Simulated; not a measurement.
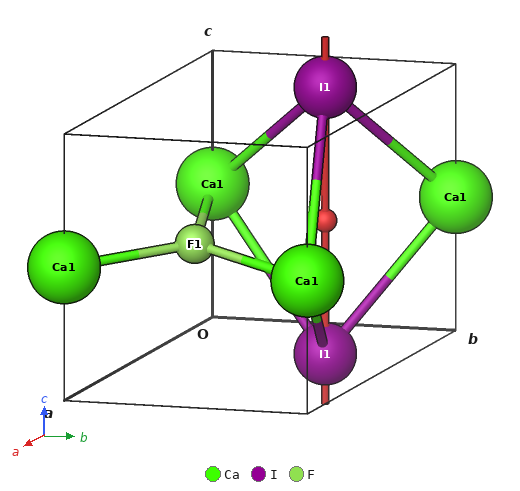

The coloured rod is the axis of a symmetry operation of the crystal, the small sphere its inversion point. Crystal: CaIF, the end point of a relaxation with DFT PBE+D3(BJ), scalar-relativistic, plane waves, PAW; the starting structure was generated, so it need not be a known form of this composition. Geometry calculated from the standardised cell; symmetry tolerance 0.002 Å.

a = 4.026 Å, b = 4.026 Å, c = 4.844 Å, α = 90.00°, β = 90.00°, γ = 120.00°.

```csv
atom,x,y,z
Ca1,0.0000,0.0000,0.5000
I1,0.3333,0.6667,0.0000
F1,0.6667,0.3333,0.5000
```

Take the operation x, y, z → −x+y, −x+1, −z+1.

**What kind of operation is it, and where does it lie?**

It is a −6 rotoinversion axis with its inversion point at (1/3, 2/3, 1/2), along [0 0 1].

**Onto which atom does it carry each atom (up to whole multiples of a, b and c)?**

Ca1 → Ca1, I1 → I1, F1 → F1.

**What is the crystal's space group?**

P-6m2, No. 187.

The PBE+D3(BJ) elastic-constant run behind this (3 atoms in its input) took 3 min of wall time on one thread of Arm Neoverse V2, with a peak memory of 0.43 GiB. The host was shared with other jobs. The program was a development build.
